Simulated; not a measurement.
# Geometry relaxation of SiH₃

- system: SiH₃, multiplicity 2
- method: wB97X-V/def2-SVP, UKS

Figures and captions count atoms from 1; the log counts them from 0 in places.

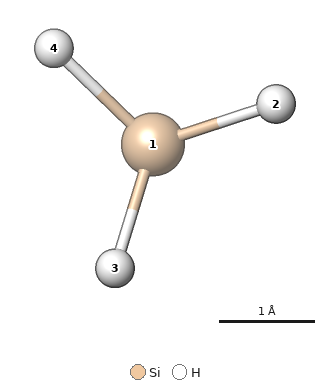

The starting structure (ball-and-stick view, seen on its broad side; atoms are numbered from 1 in the order of the input). Bond lengths as drawn: H–Si 1.49 Å.

**Key numbers**

```csv
quantity,value
outcome,converged
total energy,−291.082221 hartree
basis functions,33
largest force,0.006 eV/Å
⟨S²⟩,0.751
SCF solution under orbital rotations,stable
dipole moment,0.05 D
hardware,"1 thread of AMD EPYC (Zen 5), 176 GiB of memory available, shared host"
wall time,6.6 s
peak memory,0.14 GiB
```

**The input**
```yaml
crystal:
  periodic: [false, false, false]
  atoms:
    - {symbol: Si, position_ang: [0.678000, -1.030800, 1.103600]}
    - {symbol: H, position_ang: [0.872200, -2.482600, 0.855100]}
    - {symbol: H, position_ang: [-0.336100, -0.853800, 2.179500]}
    - {symbol: H, position_ang: [1.962900, -0.432600, 1.555400]}
basis:
  gaussian:
    orbitals: def2-SVP
magnetization:
  spin_polarized: true
  initial_magnetization: 1
hamiltonian:
  xc: {name: wB97X-V}
relax: {}
```

Run as:
```bash
dft run in.yaml --threads 1 --pin off --max-ram 3480MiB --events-out events.jsonl --progress --plain --runs-dir runs
```

**Output**
```
The last accepted step is kept in runs//last_step.txt (removed where the run ends without a failure and the disk answers)
Functional definition: wB97X-V
  name "wB97X-V"
  parameter omega = 0.3/bohr
  parameter cx = 0.167
  parameter cx1 = 0.603
  parameter cx2 = 1.194
  parameter css0 = 0.556
  parameter css1 = -0.257
  parameter cos0 = 1.219
  parameter cos1 = -1.850
  parameter b = 6.0
  parameter c = 0.01
  exchange = spin_sum(e_x_unif_sr(omega)*poly(b97_u_x, 1 - cx, cx1, cx2)) + cx*exact_x_sr(omega) + exact_x_lr(omega)
  correlation = spin_sum(e_c_pw_same_spin*poly(b97_u_same, css0, css1))
      + integral(e_c_pw_opposite_spin*poly(b97_u_opposite, cos0, cos1)) + vv10(b, c)
338 factors; integrals over basis functions are off by at most 1.6e-4 eV
150 factors; integrals over basis functions are off by at most 8.6e-7 eV
mean field evaluation 1: about -7920.5454 eV, gradient 4.2e0 eV
mean field evaluation 2: about -7920.7200 eV, gradient 1.1e0 eV
mean field evaluation 4: about -7920.7367 eV, gradient 8.0e-2 eV
mean field evaluation 8: about -7920.7394 eV, gradient 1.4e-3 eV
mean field -7920.73942617 eV, -291.0818050418 hartree, gradient 7.8e-5 eV, S^2 0.751074; 0 other end points of the search recorded, 0 dependent functions left out
the calculation of the forces begins
reference -7920.73942545 eV, -291.0818050152 hartree; 9, 8 occupied and 24, 25 virtual orbitals, 338 factors
relax step   1: F+E_penalty+E_count = -7920.73942617 eV  Δ(F+E_penalty+E_count) = +0.000e0 eV  max|allowed force component| = 2.253e-1 eV/Å  Δτ_max = 0.0000 Å  (21 SCF iters, accepted)
these checks for a lower state are left out or cut short: starts, cluster_reference, orbital_swaps, neighbouring_geometries, increment
338 factors; integrals over basis functions are off by at most 1.6e-4 eV
150 factors; integrals over basis functions are off by at most 8.7e-7 eV
mean field evaluation 16: about -7920.7494 eV, gradient 8.4e-6 eV
mean field -7920.74940728 eV, -291.0821718407 hartree, gradient 9.7e-6 eV, S^2 0.751248; 0 other end points of the search recorded, 0 dependent functions left out
the calculation of the forces begins
reference -7920.74940656 eV, -291.0821718143 hartree; 9, 8 occupied and 24, 25 virtual orbitals, 338 factors
relax step   2: F+E_penalty+E_count = -7920.74940728 eV  Δ(F+E_penalty+E_count) = -9.981e-3 eV  max|allowed force component| = 6.908e-2 eV/Å  Δτ_max = 0.0512 Å  (23 SCF iters, accepted)
these checks for a lower state are left out or cut short: starts, cluster_reference, orbital_swaps, neighbouring_geometries, increment
338 factors; integrals over basis functions are off by at most 1.6e-4 eV
150 factors; integrals over basis functions are off by at most 8.7e-7 eV
mean field -7920.75066358 eV, -291.0822180091 hartree, gradient 1.9e-5 eV, S^2 0.751187; 0 other end points of the search recorded, 0 dependent functions left out
the calculation of the forces begins
reference -7920.75066287 eV, -291.0822179827 hartree; 9, 8 occupied and 24, 25 virtual orbitals, 338 factors
relax step   3: F+E_penalty+E_count = -7920.75066358 eV  Δ(F+E_penalty+E_count) = -1.256e-3 eV  max|allowed force component| = 3.735e-2 eV/Å  Δτ_max = 0.0153 Å  (22 SCF iters, accepted)
these checks for a lower state are left out or cut short: starts, cluster_reference, orbital_swaps, neighbouring_geometries, increment
338 factors; integrals over basis functions are off by at most 1.7e-4 eV
150 factors; integrals over basis functions are off by at most 8.7e-7 eV
mean field -7920.75045693 eV, -291.0822104147 hartree, gradient 8.5e-5 eV, S^2 0.751180; 0 other end points of the search recorded, 0 dependent functions left out
the calculation of the forces begins
reference -7920.75045621 eV, -291.0822103881 hartree; 9, 8 occupied and 24, 25 virtual orbitals, 338 factors
relax step   4: F+E_penalty+E_count = -7920.75045693 eV  Δ(F+E_penalty+E_count) = +2.067e-4 eV  max|allowed force component| = 5.725e-2 eV/Å  Δτ_max = 0.0042 Å  (18 SCF iters, rejected (line search))
these checks for a lower state are left out or cut short: starts, cluster_reference, orbital_swaps, neighbouring_geometries, increment
338 factors; integrals over basis functions are off by at most 1.6e-4 eV
150 factors; integrals over basis functions are off by at most 8.7e-7 eV
mean field -7920.75075280 eV, -291.0822212877 hartree, gradient 1.9e-5 eV, S^2 0.751192; 0 other end points of the search recorded, 0 dependent functions left out
the calculation of the forces begins
reference -7920.75075208 eV, -291.0822212613 hartree; 9, 8 occupied and 24, 25 virtual orbitals, 338 factors
relax step   5: F+E_penalty+E_count = -7920.75075280 eV  Δ(F+E_penalty+E_count) = -8.921e-5 eV  max|allowed force component| = 5.400e-3 eV/Å  Δτ_max = 0.0021 Å  (18 SCF iters, accepted)
338 factors; integrals over basis functions are off by at most 1.6e-4 eV
150 factors; integrals over basis functions are off by at most 8.7e-7 eV
mean field evaluation 32: about -7920.7508 eV, gradient 1.9e-5 eV
```

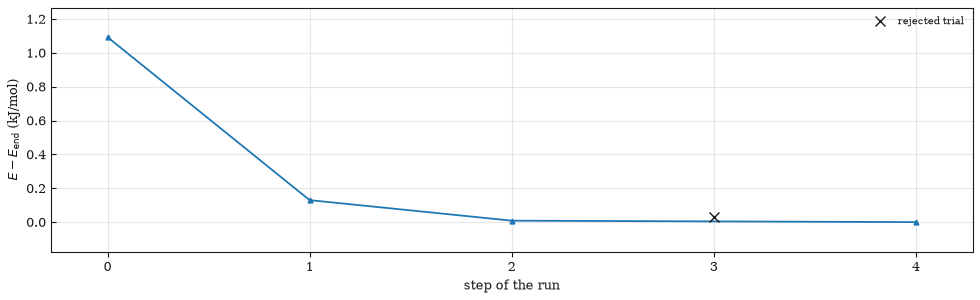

Progress of the relaxation, step by step (the first geometry is step 0 here and step 1 in the log).

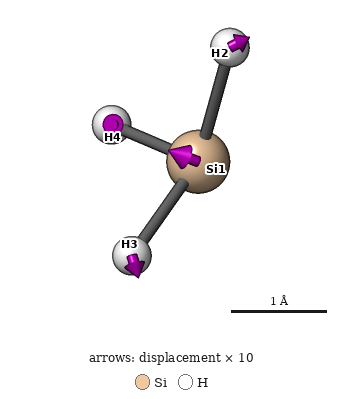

The starting structure with the displacements as pink arrows, magnified 10 times (ball-and-stick view, seen at a tilt). The two geometries are laid on each other by the best rigid fit. Over 4 geometry steps the energy falls by 1.09 kJ/mol. The largest force component goes from 0.23 to 0.0054 eV/Å. The line search rejected the trial step at point 3 (counted from 0) and went back. The largest move after the best rigid fit is that of Si1, 0.037 Å. By element the largest moves are Si 0.037 Å, H 0.026 Å. Distances before and after: Si1–H2 1.486 → 1.492 Å. Among the angles that change: H2–Si1–H3 109.0° → 111.1°. (Atoms are counted from 1 in the order of the input.)

```
mean field -7920.75075280 eV, -291.0822212877 hartree, gradient 1.9e-5 eV, S^2 0.751192; 1 other end points of the search recorded, 0 dependent functions left out
the calculation of the forces begins
reference -7920.75075208 eV, -291.0822212613 hartree; 9, 8 occupied and 24, 25 virtual orbitals, 338 factors
Total energy: -7920.75075208 eV, -291.0822212613 hartree
Atom 0 at     0.688178    -1.045615     1.136510 Å, force     0.003511    -0.005400     0.000566 eV/Å
Atom 1 at     0.870472    -2.495808     0.834409 Å, force    -0.000342     0.002705    -0.001177 eV/Å
Atom 2 at    -0.359935    -0.842514     2.178869 Å, force    -0.005275     0.001378     0.002187 eV/Å
Atom 3 at     1.978285    -0.415864     1.543812 Å, force     0.002106     0.001318    -0.001576 eV/Å
Dipole moment:    -0.003101     0.004512    -0.008373 e Å
```

**Trajectory as extended XYZ (Å, eV, eV/Å), 5 frames, from step=1 to step=5**
```
4
Properties=species:S:1:pos:R:3:forces:R:3 step=1 energy=-7920.73943
Si    0.6780   -1.0308    1.1036    0.0373  -0.0504   0.2253
H     0.8722   -2.4826    0.8551   -0.0052  -0.1414  -0.1452
H    -0.3361   -0.8538    2.1795   -0.1490   0.0730  -0.0109
H     1.9629   -0.4326    1.5554    0.1168   0.1187  -0.0693
4
Properties=species:S:1:pos:R:3:forces:R:3 step=2 energy=-7920.74941
Si    0.6923   -1.0516    1.1482   -0.0246   0.0373  -0.0499
H     0.8699   -2.4999    0.8270    0.0038   0.0363   0.0467
H    -0.3694   -0.8384    2.1790    0.0691  -0.0284  -0.0164
H     1.9843   -0.4099    1.5393   -0.0483  -0.0451   0.0196
4
Properties=species:S:1:pos:R:3:forces:R:3 step=3 energy=-7920.75066
Si    0.6874   -1.0445    1.1356    0.0231  -0.0373  -0.0184
H     0.8704   -2.4959    0.8351   -0.0034   0.0194  -0.0026
H    -0.3580   -0.8430    2.1784   -0.0333   0.0085   0.0234
H     1.9771   -0.4164    1.5445    0.0136   0.0094  -0.0025
4
Properties=species:S:1:pos:R:3:forces:R:3 step=4 energy=-7920.75046 accepted=F
Si    0.6872   -1.0441    1.1338    0.0225  -0.0329   0.0573
H     0.8710   -2.4978    0.8345   -0.0087   0.0547   0.0044
H    -0.3614   -0.8425    2.1807    0.0329  -0.0035  -0.0414
H     1.9803   -0.4154    1.5446   -0.0467  -0.0184  -0.0203
4
Properties=species:S:1:pos:R:3:forces:R:3 step=5 energy=-7920.75075
Si    0.6882   -1.0456    1.1365    0.0035  -0.0054   0.0006
H     0.8705   -2.4958    0.8344   -0.0003   0.0027  -0.0012
H    -0.3599   -0.8425    2.1789   -0.0053   0.0014   0.0022
H     1.9783   -0.4159    1.5438    0.0021   0.0013  -0.0016
```

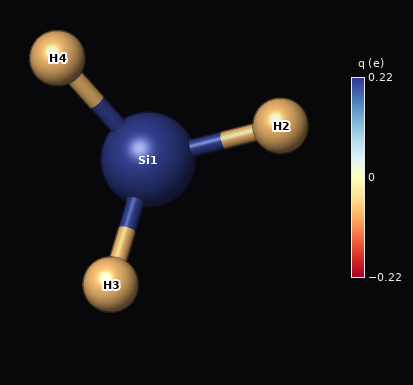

Mulliken charges, as the colour of each atom (ball-and-stick view, seen at a tilt; atoms are numbered from 1 in the order of the input). By element: Si +0.21 and H −0.07 e.
